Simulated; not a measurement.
# Simulated STM of Cu(100)-c(2x2)-Au surface alloy, part 3 of 3

Aim: Tersoff-Hamann images and vacuum spectra of Cu(100)-c(2x2)-Au surface alloy.

Plane-wave DFT, LDA, built-in PAW (the session's first sound run).

So far, work function, upper face (eV): step 2 (relaxing the slab, LDA) 5.26; step 3 (images and spectra, LDA) 5.29; step 4 (another functional: hamiltonian.xc = "pbe") 4.89.

## 5. Another functional: hamiltonian.xc = "rpbe"

This step: plane-wave DFT, RPBE, built-in PAW; Tersoff-Hamann images, but for the change named below.

The geometry is kept and the functional is RPBE; other changes against the main runs: but for the change named below files.

File input.yaml:

```yaml
crystal:
  lattice:
    - [3.61, 0.0, 0.0]
    - [0.0, 3.61, 0.0]
    - [0.0, 0.0, 22.779]
  atoms:
    - { symbol: Cu, position: [0.0, 0.5, 0.373150709] }
    - { symbol: Cu, position: [0.5, 0.0, 0.373150709] }
    - { symbol: Cu, position: [0.0, 0.0, 0.4523903595] }
    - { symbol: Cu, position: [0.5, 0.5, 0.4523903595] }
    - { symbol: Cu, position: [0.0, 0.5, 0.5270353485] }
    - { symbol: Cu, position: [0.5, 0.0, 0.5270353485] }
    - { symbol: Cu, position: [0.0, 0.0, 0.6035850526] }
    - { symbol: Au, position: [0.5, 0.5, 0.6098358451] }
kpoints:
  mp_grid: { grid: [16, 16, 1] }
hamiltonian:
  xc: rpbe
scf:
  occupations: { method: fermi_dirac, width: 0.05 }
  convergence: { dr2_threshold: 1.0e-09 }
  n_extra_bands: 18
efield:
  axis: 3
  dipole_correction: true
  ramp_position: 0.97
  ramp_width: 0.06
output:
  band_densities: [{ e_range: [-0.7, 0] }, { e_range: [0, 0.7] }]
  write_potential: true
  write_density: true
  volumetric_format: npy
```

Command:

```console
$ dft run input.yaml --threads 4 --pin off --max-ram 6144MiB --backend cpu --events-out ev --progress --plain --runs-dir out
```

Numbers of over 12 decimals in the logs are rounded to 6 here.

Log:

```text
[...]
Crystal: 8 atoms, lattice volume = 296.858 Å³
Basis set: ecut = 420 eV, 5781 PW (Γ)
Bands: 94, of which v1, the nominal top of the filled ones, is band 76 counted from 1 (75 counted from 0)
Symmetry: 8 space group operations
[...]
k-points: 45 of 256
[...]
SCF iter   1: F=—  HF=-59574.056651 eV  |F-HF|=—  |Δ(HF+E_count)|=         —  Δρ=5.96e-3  dr2=1.30e-1  ethr=1.77e-3  p=-0.014 e·Å  D=-8.27e-3 V/Å  ΔV_dip=0.19 eV  dr2_dipole=1.51e-2  V_vac-E_F(+/−)=4.55/4.37 eV  ⟨swp⟩=7.2  Hψ=17911  notcnv=0  defer=207
[...]
SCF iter  13: F=-59574.057348 eV  HF=-59574.057348 eV  |F-HF|=1.38e-9  |Δ(HF+E_count)|=   1.23e-9  Δρ=5.00e-7  dr2=5.45e-10  ethr=1.00e-12  p=-0.021 e·Å  D=-1.25e-2 V/Å  ΔV_dip=0.29 eV  dr2_dipole=3.70e-12  V_vac-E_F(+/−)=4.71/4.42 eV  ⟨swp⟩=14.1  Hψ=17685  notcnv=0
SCF 1 converged in 13 iterations: F = -59574.057348 eV  dr2 = 5.45e-10
[...]
SCF converged after 13 iterations
Free energy (F): -59574.057348 eV
[...]
Internal energy: -59574.035962 eV  (E = F + TS)
E sigma→0 (E₀):  -59574.046655 eV
Entropy (-TS):   -0.021386 eV (-2.673 meV/atom)
Fermi energy:    2.904586 eV
Dipole field:    D = -0.012528 V/Å  (p = -0.020553 e·Å, saw-weighted, corrected)
Work function:   Φ+ = 4.7092 eV   Φ− = 4.4238 eV
[...]
--- Band table (eV; the first three rows and the last of 45) ---
  k-point 0: bands = [... 72 lower, 1.4756, 1.8637, 2.0486, 2.3957, 4.1259, 5.3070, 5.3070, 7.1146, ... 14 higher]
  k-point 1: bands = [... 72 lower, 1.4704, 1.8281, 1.9823, 2.4993, 4.2343, 4.9854, 5.4235, 7.1596, ... 14 higher]
  k-point 2: bands = [... 72 lower, 1.4519, 1.7271, 1.8210, 2.7681, 4.2317, 4.5386, 5.7459, 6.3789, ... 14 higher]
  k-point 44: bands = [... 72 lower, 2.5531, 2.5531, 2.6154, 2.8003, 2.8270, 2.8270, 2.8518, 2.8555, ... 14 higher]
--- Band densities, each state counted as filled ---
  window                                       electrons  max residual (eV)  cut levels
  e_range: [-0.7, 0]                            1.914062             2.2e-6           0
  e_range: [0, 0.7]                             1.750000             3.8e-4           0
```

It took 47 s on 4 threads of Arm Neoverse V2, shared host; peak memory 1.7 GiB.

This step gave:

| Quantity | Value |
| --- | --- |
| energy at zero smearing | -59574.0467 eV |
| work function, upper face | 4.709 eV |
| work function, lower face | 4.424 eV |
| dipole along the normal | -0.02055 e·Å |
| decay constant at -0.7 V | 1.148 Å⁻¹ |
| decay constant at +0.7 V | 1.102 Å⁻¹ |
| step between the vacuum levels | 0.2854 eV |

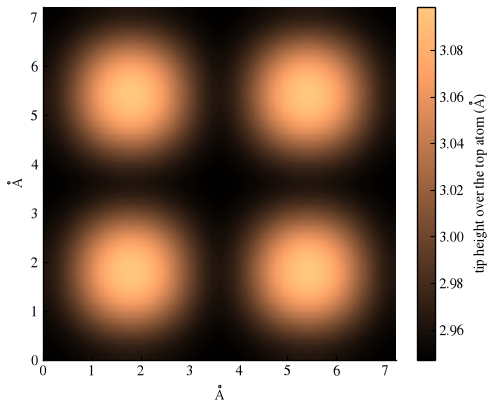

Tip height over the top atom over a1 and a2. Constant current at the density 2.123e-04 e/Å^3, sample bias -0.7 V. The cell is repeated, with its origin at the lower left corner.

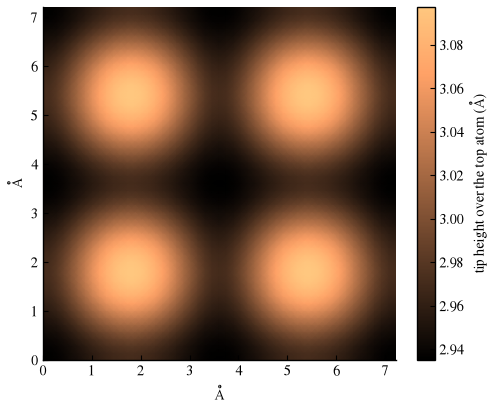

Tip height over the top atom over a1 and a2. Constant current at the density 2.252e-04 e/Å^3, sample bias +0.7 V. The cell is repeated, with its origin at the lower left corner.

The work function comes to 4.71 eV, -0.58 eV from the first level.

## 6. Varying the input

This step: plane-wave DFT, LDA, built-in PAW; Tersoff-Hamann images.

A run with a changed input: it repeats the earlier run that gave the images with kpoints.mp_grid.grid from [16, 16, 1] to [4, 4, 1]; its output block differs too.

Changes to input.yaml since step 5:

```diff
@@ -15,5 +15,5 @@
 kpoints:
-  mp_grid: { grid: [16, 16, 1] }
+  mp_grid: { grid: [4, 4, 1] }
 hamiltonian:
-  xc: rpbe
+  xc: lda
 scf:
```

Log:

```text
[...]
Crystal: 8 atoms, lattice volume = 296.858 Å³
Basis set: ecut = 420 eV, 5781 PW (Γ)
Bands: 94, of which v1, the nominal top of the filled ones, is band 76 counted from 1 (75 counted from 0)
Symmetry: 8 space group operations
[...]
k-points: 6 of 16
[...]
SCF iter   1: F=—  HF=-58752.198869 eV  |F-HF|=—  |Δ(HF+E_count)|=         —  Δρ=1.38e-2  dr2=3.97e-1  ethr=1.77e-3  p=-0.014 e·Å  D=-8.27e-3 V/Å  ΔV_dip=0.19 eV  dr2_dipole=3.87e-2  V_vac-E_F(+/−)=4.89/4.70 eV  ⟨swp⟩=7.5  Hψ=2436  notcnv=0  defer=25
[...]
SCF iter  13: F=-58752.132534 eV  HF=-58752.132534 eV  |F-HF|=3.83e-9  |Δ(HF+E_count)|=   2.33e-9  Δρ=4.10e-7  dr2=2.70e-10  ethr=1.00e-12  p=-0.030 e·Å  D=-1.81e-2 V/Å  ΔV_dip=0.41 eV  dr2_dipole=8.58e-16  V_vac-E_F(+/−)=5.05/4.64 eV  ⟨swp⟩=3.3  Hψ=1287  notcnv=0
SCF 1 converged in 13 iterations: F = -58752.132534 eV  dr2 = 2.70e-10
[...]
SCF converged after 13 iterations
Free energy (F): -58752.132534 eV
[...]
Internal energy: -58752.123174 eV  (E = F + TS)
E sigma→0 (E₀):  -58752.127854 eV
Entropy (-TS):   -0.009360 eV (-1.170 meV/atom)
Fermi energy:    2.549385 eV
Dipole field:    D = -0.018053 V/Å  (p = -0.029617 e·Å, saw-weighted, corrected)
Work function:   Φ+ = 5.0522 eV   Φ− = 4.6410 eV
[...]
--- Band table (eV; the first three rows and the last of 6) ---
  k-point 0: bands = [... 72 lower, 0.9785, 1.3346, 1.6416, 1.8797, 3.6404, 4.8353, 4.8353, 7.0698, ... 14 higher]
  k-point 1: bands = [... 72 lower, 0.9367, 1.0468, 1.1471, 2.0533, 3.0767, 3.8409, 5.0219, 5.9946, ... 14 higher]
  k-point 2: bands = [... 72 lower, 0.8705, 0.9217, 1.2067, 1.2798, 2.6736, 2.7752, 5.2542, 5.5966, ... 14 higher]
  k-point 5: bands = [... 72 lower, 2.0671, 2.0671, 2.1774, 2.3574, 2.3839, 2.3906, 2.3906, 2.3962, ... 14 higher]
--- Band densities, each state counted as filled ---
  window                                       electrons  max residual (eV)  cut levels
  e_range: [-0.7, 0]                            1.625000             2.7e-6           0
  e_range: [0, 0.7]                             2.500000             4.5e-4           0
```

Run time: 5.5 s. Hardware: 4 threads; peak memory 0.86 GiB.

```csv
quantity,this run,earlier run,difference
"work function, upper face (eV)",5.052,5.287,-0.23
"work function, lower face (eV)",4.641,4.957,-0.32
dipole along the normal (e·Å),-0.02962,-0.02370,-0.0059
decay constant at -0.7 V (Å⁻¹),1.201,1.235,-0.034
"corrugation at -0.7 V, setpoint from 3 Å (Å)",0.06794,0.1403,-0.072
decay constant at +0.7 V (Å⁻¹),1.175,1.192,-0.017
"corrugation at +0.7 V, setpoint from 3 Å (Å)",0.1972,0.1477,0.050
```

What moves beyond 0.01 in its unit (for the dipole 0.5 % and 5e-5 e·Å, for corrugations under 0.1 Å a tenth of their size): dipole along the normal (-0.00592 e·Å), work function, lower face (-0.317 eV), work function, upper face (-0.234 eV), corrugation at -0.7 V, setpoint from 3 Å (-0.0724 Å) and corrugation at +0.7 V, setpoint from 3 Å (+0.0496 Å), among others.

The change shows in the results, which are not taken further.

## 7. A changed input

An input spoilt on purpose, to show how the run answers: it repeats the earlier run that gave the images with crystal.lattice to [[6.82191122, 0.0, 0.0], [0.0, 6.82191122, 0.0], [0.0, 0.0, 43.04607083]], and scf.max_iter set to 50; its output block differs too.

The cell differs from the one that the last finished run ended in (a 3.610 → 6.822 Å, b 3.610 → 6.822 Å, c 22.779 → 43.046 Å).

Changes to input.yaml since step 6:

```diff
@@ -2,5 +2,5 @@
   lattice:
-    - [3.61, 0.0, 0.0]
-    - [0.0, 3.61, 0.0]
-    - [0.0, 0.0, 22.779]
+    - [6.82191122, 0.0, 0.0]
+    - [0.0, 6.82191122, 0.0]
+    - [0.0, 0.0, 43.04607083]
   atoms:
@@ -15,3 +15,3 @@
 kpoints:
-  mp_grid: { grid: [4, 4, 1] }
+  mp_grid: { grid: [16, 16, 1] }
 hamiltonian:
@@ -22,2 +22,3 @@
   n_extra_bands: 18
+  max_iter: 50
 efield:
```

Log:

```text
[...]
Crystal: 8 atoms, lattice volume = 2003.298 Å³
Basis set: ecut = 420 eV, 39107 PW (Γ)
Bands: 94, of which v1, the nominal top of the filled ones, is band 76 counted from 1 (75 counted from 0)
Symmetry: 8 space group operations
[...]
k-points: 45 of 256
[...]
SCF iter   1: F=—  HF=-58721.617666 eV  |F-HF|=—  |Δ(HF+E_count)|=         —  Δρ=5.52e-3  dr2=1.16e1  ethr=1.77e-3  p=-0.310 e·Å  D=-2.80e-2 V/Å  ΔV_dip=1.20 eV  dr2_dipole=3.08e0  V_vac-E_F(+/−)=5.65/4.45 eV  ⟨swp⟩=8.7  Hψ=18004  notcnv=0  defer=254
[...]
SCF iter  17: F=-58721.293906 eV  HF=-58721.293906 eV  |F-HF|=1.65e-8  |Δ(HF+E_count)|=   3.09e-8  Δρ=1.02e-7  dr2=6.49e-10  ethr=1.00e-12  p=-0.182 e·Å  D=-1.65e-2 V/Å  ΔV_dip=0.71 eV  dr2_dipole=7.00e-11  V_vac-E_F(+/−)=5.58/4.87 eV  ⟨swp⟩=19.9  Hψ=20907  notcnv=0
SCF 1 converged in 17 iterations: F = -58721.293906 eV  dr2 = 6.49e-10
[...]
WARN: The input density's exchange-correlation potential varies sharply where the density is thin. Do not read a vacuum level from v_tot or v_xc, or from such a field of the output density. On a cell that repeats whose density bears no net charge and no dipole along the vacuum's axis use v_es (v_loc + v_h of the components); under efield.dipole_correction with no amplitude use v_es + v_field, which holds any external [...]
SCF converged after 17 iterations
Free energy (F): -58721.293906 eV
[...]
Internal energy: -58721.181925 eV  (E = F + TS)
E sigma→0 (E₀):  -58721.237915 eV
Entropy (-TS):   -0.111981 eV (-13.998 meV/atom)
Fermi energy:    -4.072439 eV
Dipole field:    D = -0.016457 V/Å  (p = -0.182196 e·Å, saw-weighted, corrected)
Work function:   Φ+ = 5.5781 eV   Φ− = 4.8697 eV
[...]
--- Band table (eV; the first three rows and the last of 45) ---
  k-point 0: bands = [... 72 lower, -4.7027, -4.6876, -4.4836, -3.8430, -3.5941, -3.5727, -3.5543, -3.5284, ... 14 higher]
  k-point 1: bands = [... 72 lower, -4.7030, -4.6885, -4.4759, -3.8401, -3.6219, -3.5819, -3.5677, -3.5426, ... 14 higher]
  k-point 2: bands = [... 72 lower, -4.7040, -4.6910, -4.4532, -3.8331, -3.7180, -3.6223, -3.5814, -3.5740, ... 14 higher]
  k-point 44: bands = [... 72 lower, -4.2243, -4.2105, -4.1876, -4.1876, -4.1274, -4.0572, -4.0572, -4.0127, ... 14 higher]
--- Band densities, each state counted as filled ---
  window                                       electrons  max residual (eV)  cut levels
  e_range: [-0.7, 0]                           25.906250             2.9e-6           0
  e_range: [0, 0.7]                             8.046875             1.1e-5           0
```

The job ended after 5.2 min (4 threads; peak memory 4.9 GiB).

```csv
quantity,this run,earlier run,difference
"work function, upper face (eV)",5.578,5.287,0.29
"work function, lower face (eV)",4.870,4.957,-0.088
dipole along the normal (e·Å),-0.1822,-0.02370,-0.16
decay constant at -0.7 V (Å⁻¹),1.288,1.235,0.053
"corrugation at -0.7 V, setpoint from 3 Å (Å)",1.370,0.1403,1.2
decay constant at +0.7 V (Å⁻¹),1.287,1.192,0.095
"corrugation at +0.7 V, setpoint from 3 Å (Å)",1.825,0.1477,1.7
```

What moves beyond 0.01 in its unit (for the dipole 0.5 % and 5e-5 e·Å, for corrugations under 0.1 Å a tenth of their size): dipole along the normal (-0.158 e·Å), corrugation at +0.7 V, setpoint from 3 Å (+1.68 Å), corrugation at -0.7 V, setpoint from 3 Å (+1.23 Å), work function, upper face (+0.292 eV) and decay constant at +0.7 V (+0.0947 Å⁻¹), among others.

The fault (a lattice typed in bohr) shows in the results, which are not taken further.

## 8. Results

```
work function                                                       : 5.29 eV
filled states, sample bias -0.2 V, setpoint the mean density at 3 Å : corrugation 0.13 Å, highest over Au
filled states, sample bias -0.2 V, setpoint the mean density at 5 Å : corrugation 0.036 Å, highest over Au
filled states, sample bias -0.7 V, setpoint the mean density at 3 Å : corrugation 0.14 Å, highest over Au
filled states, sample bias -0.7 V, setpoint the mean density at 5 Å : corrugation 0.038 Å, highest over Au
filled states, sample bias -1.5 V, setpoint the mean density at 3 Å : corrugation 0.14 Å, highest over Au
filled states, sample bias -1.5 V, setpoint the mean density at 5 Å : corrugation 0.040 Å, highest over Au
empty states, sample bias +0.2 V, setpoint the mean density at 3 Å  : corrugation 0.095 Å, highest over Au
empty states, sample bias +0.2 V, setpoint the mean density at 5 Å  : corrugation 0.017 Å, highest over Au
empty states, sample bias +0.7 V, setpoint the mean density at 3 Å  : corrugation 0.15 Å, highest over Au
empty states, sample bias +0.7 V, setpoint the mean density at 5 Å  : corrugation 0.042 Å, highest over Au
empty states, sample bias +1.5 V, setpoint the mean density at 3 Å  : corrugation 0.16 Å, highest over Au
empty states, sample bias +1.5 V, setpoint the mean density at 5 Å  : corrugation 0.046 Å, highest over Au
```

What this shows: The bright spots lie over Au in the filled states and over Au in the empty states, with corrugations from 0.017 to 0.16 Å. Between 3 and 5 Å the density falls as exp(−2κz) with κ from 1.12 to 1.27 Å⁻¹, so the current drops by a factor of 9.3 to 13 per ångström. The Tersoff-Hamann model takes an s-wave tip and leaves out forces between tip and sample. The in-plane cell was held at the value typed in, not relaxed. Spin-orbit coupling is left out, which matters for the bands of elements this heavy.

[Logs are printed without paths, hosts, clocks, repeated set-up lines and the standing remarks that a program may print on its own settings, such as how far it seeks lower states.]

[Hosts, paths, dates, database ids (printed as entryN), source tags and the programs' standing remarks are cut or masked in the printed files.]
